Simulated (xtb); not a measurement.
# GFN0-xTB run of SiBr3Cl (SMILES Cl[Si](Br)(Br)Br)

Aim: the energy change on altering one bond length of SiBr3Cl at GFN0-xTB, from 2 runs. 

The calculation is run with xtb 6.7.1.

13 further runs of the same task are left out: 13 set aside as unsound or not needed.

## 1. The structure to begin with

SiBr3Cl: 5 atoms, total charge 0, spin state singlet. As SMILES, `Cl[Si](Br)(Br)Br`. Geometry: relaxed at GFN2-xTB.

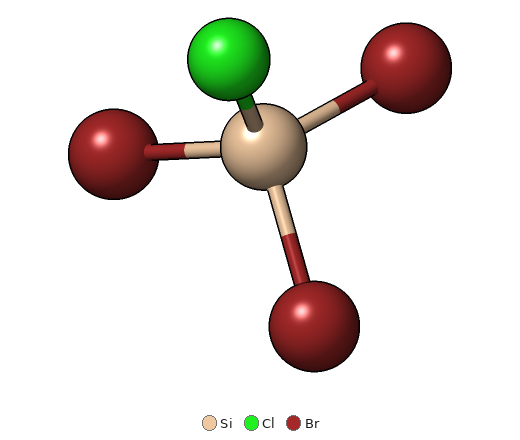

The structure, seen from a chosen angle (silicon light orange, chlorine green, bromine red).

## 2. Energy and forces at GFN0-xTB

The input, .CHRG:

```
0
```

The input, .UHF:

```
0
```

The input, in.coord:

```
$coord angs
    -0.0010600    -0.0015800     0.0921700  Si
     0.0108900    -0.0167600     2.0976500  Cl
     2.0402000     0.0111800    -0.7391700  Br
    -1.0285600     1.7750200    -0.7105100  Br
    -1.0214800    -1.7678600    -0.7401300  Br
$end
```

The run is started by

```bash
$ xtb in.coord --grad --gfn 0 > run.log 2> xtb.err
```

The program printed, shortened:

```text
* xtb version 6.7.1
[...]
          :  # basis functions                  50          :
[...]
          :  # electrons                        32          :
[...]
 Zeroth order Hamiltonian       ...        0 min,  0.000 sec ( 15.660%)
[...]
         ::                     SUMMARY                     ::
         :::::::::::::::::::::::::::::::::::::::::::::::::::::
         :: total energy             -17.153078098652 Eh    ::
         :: gradient norm              0.030370549893 Eh/a0 ::
         :: HOMO-LUMO gap              5.207942495447 eV    ::
         ::.................................................::
         :: H0 energy                -17.096763138814 Eh    ::
         :: repulsion energy           0.048544647444 Eh    ::
         :: electrostat energy        -0.102442547073 Eh    ::
         :: -> Gsolv                   0.000000000000 Eh    ::
         ::    -> Gsasa                0.000000000000 Eh    ::
         ::    -> Gshift               0.000000000000 Eh    ::
         :: dispersion energy         -0.002417060210 Eh    ::
         :: short-range corr.          0.000000000000 Eh    ::
         :: add. restraining           0.000000000000 Eh    ::
         :: total charge              -0.000000000000 e     ::
         :::::::::::::::::::::::::::::::::::::::::::::::::::::
[...]
        16        2.0000           -0.4193288             -11.4105 (HOMO)
        17                         -0.2279405              -6.2026 (LUMO)
[...]
     #   Z          covCN         q      C6AA      α(0)
     1  14          3.291     0.682   150.411    24.143
     2  17          0.826    -0.134   101.287    15.384
     3  35          0.915    -0.183   185.591    21.980
     4  35          0.915    -0.183   185.593    21.980
     5  35          0.914    -0.183   185.596    21.980
[...]
     #   Z sym  total        # sym  WBO       # sym  WBO       # sym  WBO
 ---------------------------------------------------------------------------
     1  14      4.098 --     5      1.029     4      1.027     3      1.026
                             2      1.015
     2  17      1.123 --     1      1.015
     3  35      1.164 --     1      1.026
     4  35      1.165 --     1      1.027
     5  35      1.166 --     1      1.029
 ---------------------------------------------------------------------------
[...]
          | TOTAL ENERGY              -17.153078098652 Eh   |
          | GRADIENT NORM               0.030370549893 Eh/α |
          | HOMO-LUMO GAP               5.207942495447 eV   |
           -------------------------------------------------
[...]
```

Standard error:

```text
normal termination of xtb
```

Run time: 0.027 s. Hardware: 1 thread of Arm Neoverse V1, shared host.

## 3. The distorted shape

The input, coord:

```
$coord
     -1.159190130190     -0.010219638882      0.645462414032  si
     -1.136607903000     -0.038905681454      4.435270362446  cl
      3.855419239461      0.021127138073     -1.396828859540  br
     -3.100883723243      3.347067794128     -0.871382951683  br
     -3.087504462280     -3.348005098286     -0.927356639494  br
$end
```

The run is started by

```bash
$ xtb coord --gfn 0 --grad --parallel 1 | tee out.txt
```

The program printed, shortened:

```text
* xtb version 6.7.1
[...]
          :  # basis functions                  50          :
[...]
          :  # electrons                        32          :
[...]
 Zeroth order Hamiltonian       ...        0 min,  0.000 sec ( 13.618%)
[...]
         ::                     SUMMARY                     ::
         :::::::::::::::::::::::::::::::::::::::::::::::::::::
         :: total energy             -17.135300096970 Eh    ::
         :: gradient norm              0.024661082682 Eh/a0 ::
         :: HOMO-LUMO gap              3.416136256047 eV    ::
         ::.................................................::
         :: H0 energy                -17.066750145506 Eh    ::
         :: repulsion energy           0.036720594267 Eh    ::
         :: electrostat energy        -0.102823689208 Eh    ::
         :: -> Gsolv                   0.000000000000 Eh    ::
         ::    -> Gsasa                0.000000000000 Eh    ::
         ::    -> Gshift               0.000000000000 Eh    ::
         :: dispersion energy         -0.002446856523 Eh    ::
         :: short-range corr.          0.000000000000 Eh    ::
         :: add. restraining           0.000000000000 Eh    ::
         :: total charge               0.000000000000 e     ::
         :::::::::::::::::::::::::::::::::::::::::::::::::::::
[...]
        16        2.0000           -0.4205446             -11.4436 (HOMO)
        17                         -0.2950039              -8.0275 (LUMO)
[...]
     #   Z          covCN         q      C6AA      α(0)
     1  14          2.928     0.672   188.403    29.317
     2  17          0.819    -0.138   101.414    15.393
     3  35          0.467    -0.160   178.495    21.514
     4  35          0.875    -0.187   185.653    21.983
     5  35          0.875    -0.187   185.655    21.983
[...]
          | TOTAL ENERGY              -17.135300096970 Eh   |
          | GRADIENT NORM               0.024661082682 Eh/α |
          | HOMO-LUMO GAP               3.416136256047 eV   |
           -------------------------------------------------
[...]
```

Standard error:

```text
normal termination of xtb
```

It took 0.028 s on 1 thread of Arm Neoverse V1, shared host.

## 4. Results

Level: GFN0-xTB.

| quantity | value |
| --- | --- |
| first shape: total energy | -17.15308 Eh |
| first shape: dipole moment | 1.43 D |
| first shape: HOMO energy | -11.41 eV |
| first shape: LUMO energy | -6.20 eV |
| first shape: HOMO–LUMO gap | 5.21 eV |
| first shape: dispersion energy | -6.35 kJ/mol |
| first shape: largest force on an atom | 0.860 eV/Å |
| first shape: mean polarisability (D4 model) | 105.5 bohr³ |
| distorted shape: total energy | -17.13530 Eh |
| distorted shape: dipole moment | 7.23 D |
| distorted shape: HOMO energy | -11.44 eV |
| distorted shape: LUMO energy | -8.03 eV |
| distorted shape: HOMO–LUMO gap | 3.42 eV |
| distorted shape: dispersion energy | -6.42 kJ/mol |
| distorted shape: largest force on an atom | 0.991 eV/Å |
| distorted shape: mean polarisability (D4 model) | 110.2 bohr³ |
| energy change with the Si1–Br3 bond stretched from 2.204 to 2.865 Å | 0.484 eV |

In words: With the Si1–Br3 bond stretched from 2.204 to 2.865 Å the energy rises by 0.48 eV (11.2 kcal/mol). The first shape isn't relaxed at this level, so the change isn't measured from a minimum. The largest force (first shape) is 0.86 eV/Å: the shape isn't a stationary point for this species at this level.
